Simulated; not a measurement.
```xyz
6

C    -0.1676   -1.5002    0.9301
C     0.8608   -1.1827    0.3702
C     2.0236   -0.8238   -0.2630
F     2.5153    0.3264   -0.1646
F     2.6718   -1.6224   -0.9819
H    -1.0856   -1.7836    1.4300
```

Geometry: PBE0-D3(BJ)/pcseg-1.

Computed with isolated molecule in a Gaussian basis; Kohn-Sham density functional theory, functional PBE0.

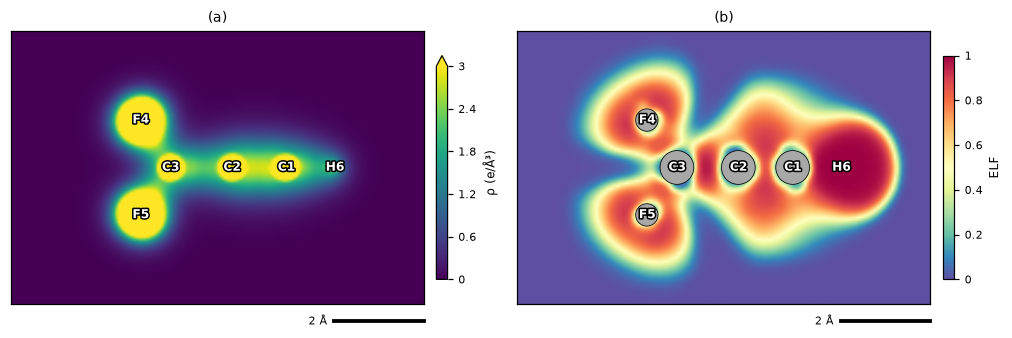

C$_{3}$HF$_{2}$ (SMILES [CH+]=C=C(F)F) (charge +1). (a) total electron density; (b) ELF on the molecular plane. Grey discs cover the atomic cores in the ELF map.

Q: What does the map show?

A: The section cuts through C, F and H sites.
C–C (1.21 Å): ρ is about 2.8 e/Å³ halfway; the ELF peaks at about 0.85 between the atoms; a multiple bond.
C–F (1.25 Å): ρ is about 3 e/Å³ halfway; the ELF peaks at about 0.85 between the atoms; a polar covalent bond.
C–H (1.08 Å): ρ is about 2.2 e/Å³ halfway; the ELF climbs to about 1 towards the hydrogen, as it does in any bond to H: an ordinary covalent bond to hydrogen.
C–C (1.37 Å): ρ at the midpoint is about 2.2 e/Å³; the ELF peaks at about 0.95 between the atoms; localised, covalent bonding.
The ELF also peaks beside F5 and F4, away from the bonds: lone-pair regions.

The run behind this (6 atoms in its input) took 3.6 s of wall time on 2 threads of Arm Neoverse V1. Launch command: `dft run input.yaml --threads 2 --pin off --max-ram 4350MiB --events-out events.jsonl --progress --plain --runs-dir runs`. The host was shared with other jobs. The program was a development build.
